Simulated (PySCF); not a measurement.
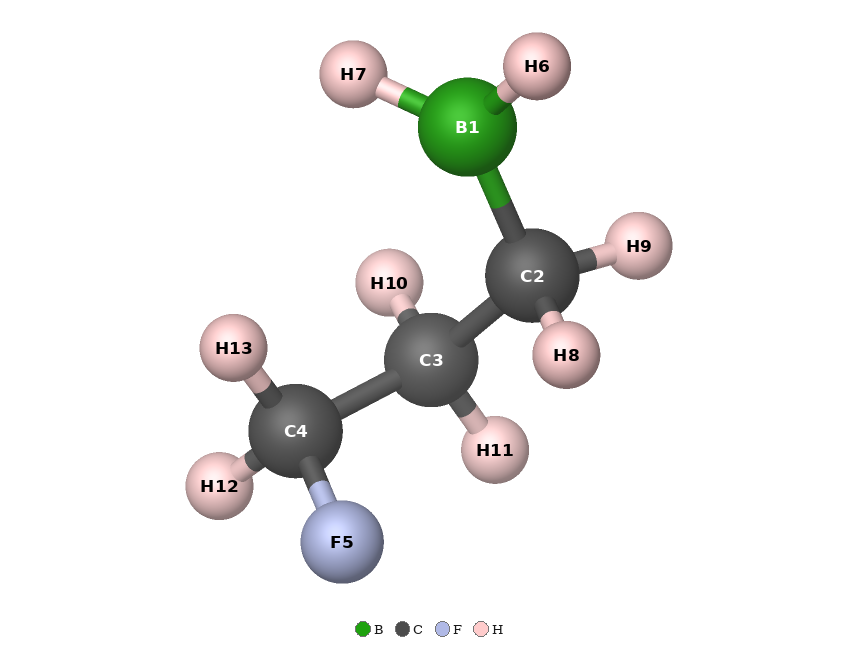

The computed structure is the end point of a GFN2-xTB optimisation. No frequency run is at hand to confirm it as a minimum. Method: delta-SCF UKS SCAN, pcX-2 on the ionised atom, pcseg-1 elsewhere, spin-free X2C (PySCF 2.14.0).

Give the core-electron binding energies (to vacuum) of B1 1s, C2 1s, C3 1s, C4 1s, F5 1s.

```tsv
atom	level	binding energy (eV)
B1	1s	196.2
C2	1s	290.3
C3	1s	290.8
C4	1s	293.0
F5	1s	692.3
```

The geometry is semi-empirical. Around B such bond lengths and angles can be off by a tenth of an ångström or more and by several degrees, and values that hang on the shape move with them.

Cost: the PySCF run behind this (13 atoms in its input) needed 21 s (wall time) on one thread (processor not recorded).
